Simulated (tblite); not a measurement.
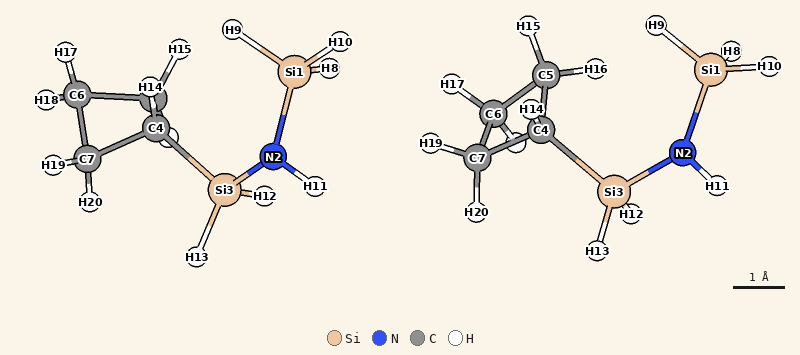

Two geometries of C4H13NSi2, drawn at one scale. One is the start of a relaxation, the other its converged end. The picture is a ball-and-stick view, seen at a tilt.

Theory: GFN2-xTB geometry optimisation, gas phase (tblite). 

Question: Which geometry has the lower energy?

Answer: The right one is the relaxed one. H16 moves most after the best rigid fit: 1.70 Å. By element the largest moves are H 1.70 Å, C 0.77 Å, N 0.60 Å, Si 0.39 Å. Some distances before and after: N2–Si3 1.778 → 1.733 Å, N2–H11 1.042 → 1.006 Å, Si3–C4 1.855 → 1.891 Å, C4–C5 1.509 → 1.541 Å. Among the angles between lasting bonds that change: Si1–N2–Si3 106.8° → 130.6°, H17–C6–H18 117.8° → 108.8°, H15–C5–H16 116.7° → 108.5°. Among other motions, torsion angles change about C5–C6 by about 55°, C4–C7 by about 50°, C6–C7 by about 50°. Over 164 geometry steps the energy falls by 0.989 eV.

Time and hardware: the GFN2-xTB geometry optimisation behind this (20 atoms in its input) took 1.4 s (wall time) on one thread of Intel Xeon Platinum 8488C, with a peak memory of 0.18 GiB. The host was shared with other jobs.
